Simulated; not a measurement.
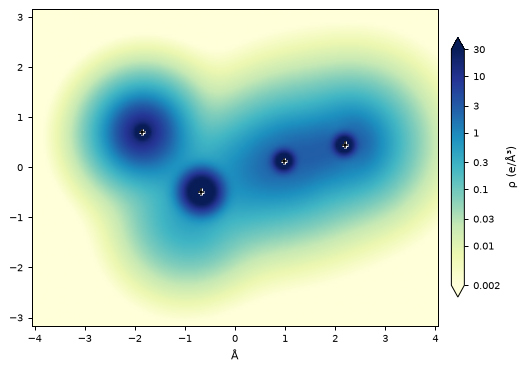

The total electron density on a plane through atoms (crosses mark nuclei in the plane).

Computed with isolated molecule in a Gaussian basis; Kohn-Sham density functional theory, functional PBE0.

Candidates:
A. GeH$_{3}$I (SMILES [GeH3][I])
B. C$_{3}$H$_{8}$S (SMILES CCCS)
C. C$_{2}$H$_{2}$FSi (SMILES [C-]#C[SiH2]F) (charge −1)

Which system is this?

Answer. Candidate C: C$_{2}$H$_{2}$FSi on the plane of atoms C2, Si4 and F3, which holds C, F and Si. C–C (1.26 Å): ρ is about 2.7 e/Å³ halfway. Si–F (1.68 Å): the density is about 0.96 e/Å³ at the midpoint.

Cost: 3 timed runs behind this (inputs of 5 to 12 atoms) took 3.6 to 6 s of wall time each, on 2 threads of various Arm Neoverse processors. The hosts were shared with other jobs. The program was a development build.
